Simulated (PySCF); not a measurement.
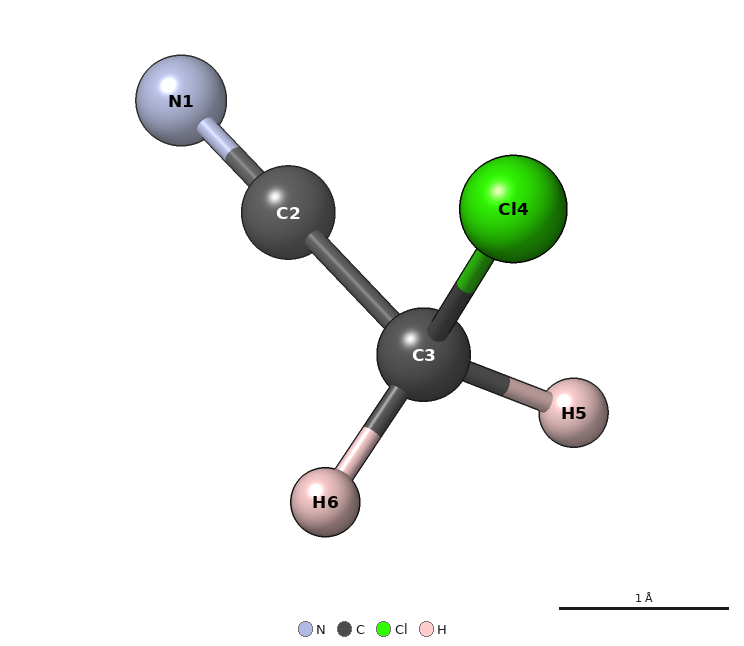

The computed structure is the end point of a PBE0-D3(BJ)/def2-SVP optimisation. No frequency run is at hand to confirm it as a minimum.

What are the angles N1–C2–C3, C2–C3–Cl4, C2–C3–H5, Cl4–C3–H5, H5–C3–H6?

| angle | degrees |
| --- | --- |
| N1–C2–C3 | 179.5 |
| C2–C3–Cl4 | 111.9 |
| C2–C3–H5 | 109.7 |
| Cl4–C3–H5 | 108.3 |
| H5–C3–H6 | 108.7 |

Run time: the PBE0-D3(BJ)/def2-SVP geometry optimisation behind this (6 atoms in its input) needed 17 s of wall time on one thread (processor not recorded).
